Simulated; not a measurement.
## Electronic structure of CH₅AlO in real space

Input

```
crystal:
  periodic: [false, false, false]
  atoms:
    - { symbol: Al, position_ang: [0.0, 0.0, 0.0] }
    - { symbol: O, position_ang: [0.0, 0.0, 1.78] }
    - { symbol: H, position_ang: [-0.9095, -0.2814, 2.1171] }
    - { symbol: C, position_ang: [1.706, 0.0, -0.985] }
    - { symbol: H, position_ang: [2.0356, -1.0462, -1.1552] }
    - { symbol: H, position_ang: [1.5695, 0.508, -1.9624] }
    - { symbol: H, position_ang: [2.4756, 0.5381, -0.3932] }
    - { symbol: H, position_ang: [-1.351, 0.0, -0.78] }
basis:
  gaussian: { orbitals: def2-SVP }
hamiltonian:
  xc: pbe
relax:
  f_tol: 0.02
  max_steps: 40
output:
  orbitals: {}
```

Run with:

```sh
dft run input.yaml --threads 1 --pin off --max-ram 2048MiB --backend cpu --events-out ev --progress --plain --runs-dir out
```

The fields are those of the run's last geometry, not of the input's.

All numbers below come from an electronic-structure code, RKS PBE/def2-SVP.

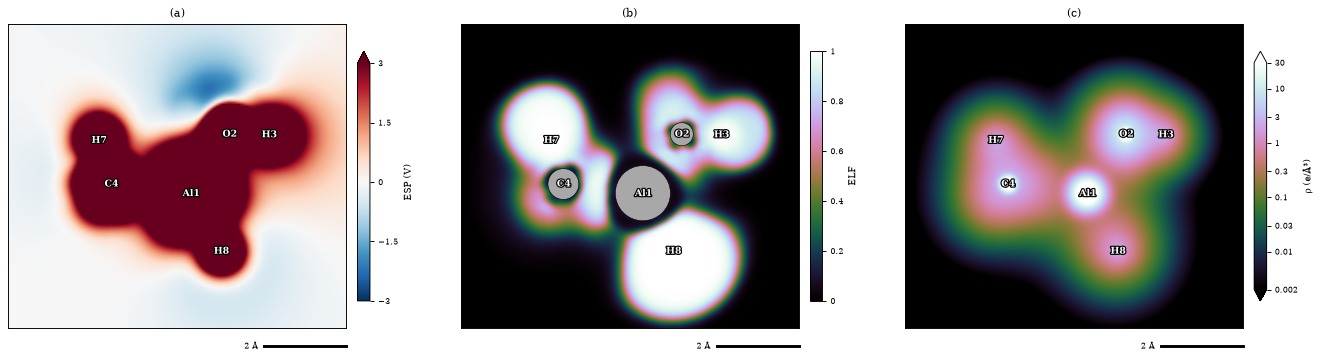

Figure 1. (a) molecular electrostatic potential; (b) ELF; (c) total electron density on the plane of atoms O2, Al1 and C4. Grey discs cover the atomic cores in the ELF map.

Question: Read the bonding off the picture.

Answer:
- The plane passes through Al, O, H and C nuclei.
- Al–O (1.73 Å): ρ at the midpoint is about 0.78 e/Å³; the ELF peaks at about 0.90 in the valence shell of O, 0.7 Å from its nucleus, and is about 0.35 at the midpoint.
- C–Al (1.95 Å): ρ is about 0.71 e/Å³ halfway; the ELF peaks at about 0.95 between the atoms: a shared but strongly polarised pair.
- O–H (0.97 Å): ρ at the midpoint is about 3.5 e/Å³; the ELF climbs to about 1 towards the hydrogen, as it does in any bond to H: an ordinary covalent bond to hydrogen.
- C–H (1.11 Å): the density is about 1.8 e/Å³ at the midpoint; the ELF climbs to about 1 towards the hydrogen; an ordinary covalent bond to hydrogen.
- Al–H (1.61 Å): ρ is about 0.52 e/Å³ halfway; the ELF climbs to about 1 towards the hydrogen.
- The ELF also peaks beside O2, away from the bonds: lone-pair regions.
- In this plane, outside the dense part of the molecule, the potential is most negative (−2.2 V) near O2.

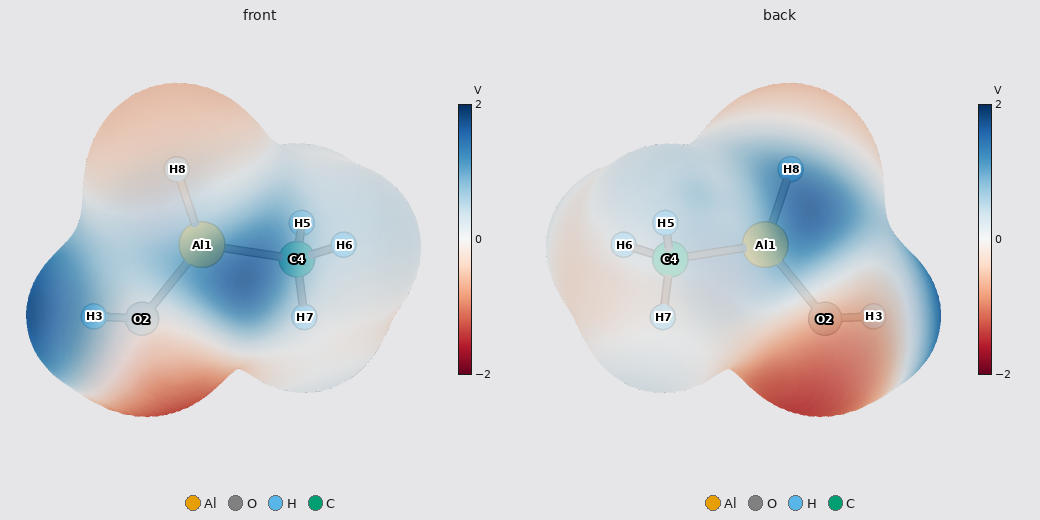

Figure 2. The electrostatic potential painted on the density surface at 0.001 e/bohr³, seen from the front and from behind; red is negative and blue positive.

Question: Describe the electrostatic potential map.

Answer: The most negative region (about −1.4 V) lies over O2, the most positive (about +1.7 V) over Al1 and H3. O2 is a likely acceptor of a hydrogen bond.

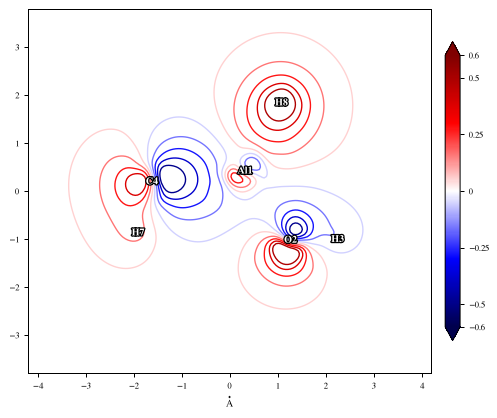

Figure 3. One frontier orbital on the plane of atoms O2, Al1 and H8 (values in Å⁻³ᐟ²; the overall sign is arbitrary).

Question: Which orbital is it: HOMO or LUMO?

Answer: The HOMO, at −6.55 eV. It lies mainly on H8 (about 30 %), C4 (about 25 %), Al1 (about 20 %) and O2 (about 15 %).

Cost: the PBE/def2-SVP relaxation behind this (8 atoms in its input) took 25 s of wall time on one thread of Arm Neoverse V1, with a peak memory of 0.13 GiB. The host was shared with other jobs. The program was a development build.
